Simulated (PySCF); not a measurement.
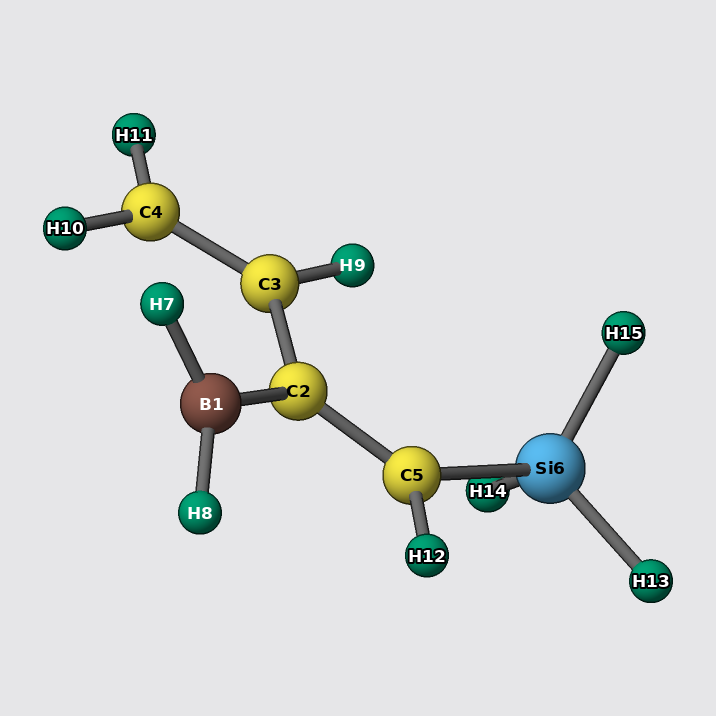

The questions are on isotropic NMR shieldings of the C atoms. The geometry was computed by an optimisation with GFN2-xTB. No frequency run is at hand to confirm it as a minimum. Method: GIAO PBE0/pcSseg-1 NMR shielding, non-relativistic, gas phase (PySCF 2.14.0).

**Which C atom is the most shielded (lowest chemical shift)?**

C4 (58.1 ppm).

**Which C atom is the least shielded (highest chemical shift)?**

C2 (8.7 ppm).

**How wide is the range of C shifts?**

49.4 ppm.

Give the isotropic NMR shieldings of the C atoms atom by atom.

```
atom  σ (ppm)
  C2      8.7
  C3     38.3
  C4     58.1
  C5     33.2
```

The geometry is semi-empirical. Around B, Si such bond lengths and angles can be off by a tenth of an ångström or more and by several degrees, and values that hang on the shape move with them.

Time and hardware: the PBE0/pcSseg-1 NMR shielding run behind this (15 atoms in its input) took 42 s on one thread of Intel Xeon at 2.7 GHz, with a peak memory of 0.73 GiB. The host was shared with other jobs.
